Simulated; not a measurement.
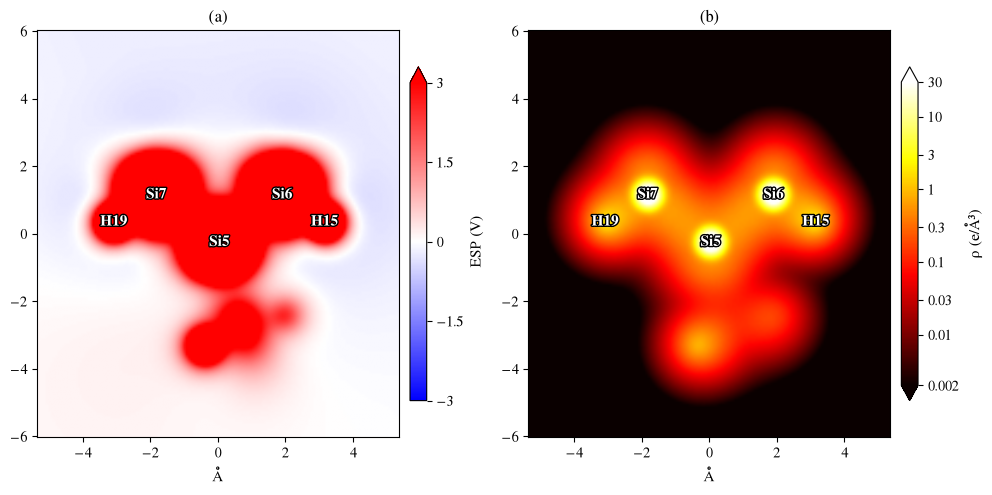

Figure. CH$_{7}$OSi···H$_{9}$Si$_{4}$. (a) electrostatic potential; (b) total electron density on the plane of atoms Si6, Si5 and Si7.

A transition-state structure; geometry: PBE0-D4/def2-TZVP.

Method: RKS PBE0-D4/def2-TZVPP.

```xyz
23

Si    0.2642    2.0346   -0.5628
O     0.9813    0.8242   -1.7342
C     2.2731    0.9334   -2.3737
H     0.7592   -0.0177   -1.1923
Si   -0.5245   -0.4945    0.4909
Si   -2.6653   -1.0912   -0.2175
Si    0.6092   -2.5046    0.8674
Si   -0.7681    0.4218    2.6203
H     0.7549    3.1349   -1.4569
H    -1.1973    2.2588   -0.4794
H     1.0264    2.2007    0.6956
H     2.3786    1.9625   -2.7075
H     2.2848    0.2558   -3.2246
H     3.0598    0.6808   -1.6627
H    -3.4794    0.1296   -0.4889
H    -3.4117   -1.9148    0.7758
H    -2.6013   -1.8697   -1.4886
H     0.7823   -3.2594   -0.4096
H     1.9793   -2.2351    1.3954
H    -0.0682   -3.4185    1.8317
H     0.5613    0.5494    3.2843
H    -1.6536   -0.3767    3.5135
H    -1.3450    1.7958    2.5237
```

### Describe what can be read from this map.

- The section cuts through Si and H sites.
- Si–Si (2.33 Å): ρ at the midpoint is about 0.61 e/Å³.
- Si–H (1.49 Å): ρ is about 0.79 e/Å³ halfway.
- Outside the dense part of the complex the potential is most negative (−0.4 V) near H16, which lies off the plane.

The PBE0-D4/def2-TZVPP run behind this (23 atoms in its input) took 2.6 s (wall time) on one NVIDIA H100 GPU, with 4 threads of AMD EPYC 7R13. Launch command: `dft run in.yaml --threads 4 --pin off --events-out ev --progress --plain --max-ram 46080MiB --backend cuda --devices 0, --max-vram 37GiB`. The host and GPU were shared, and the program was a development build.
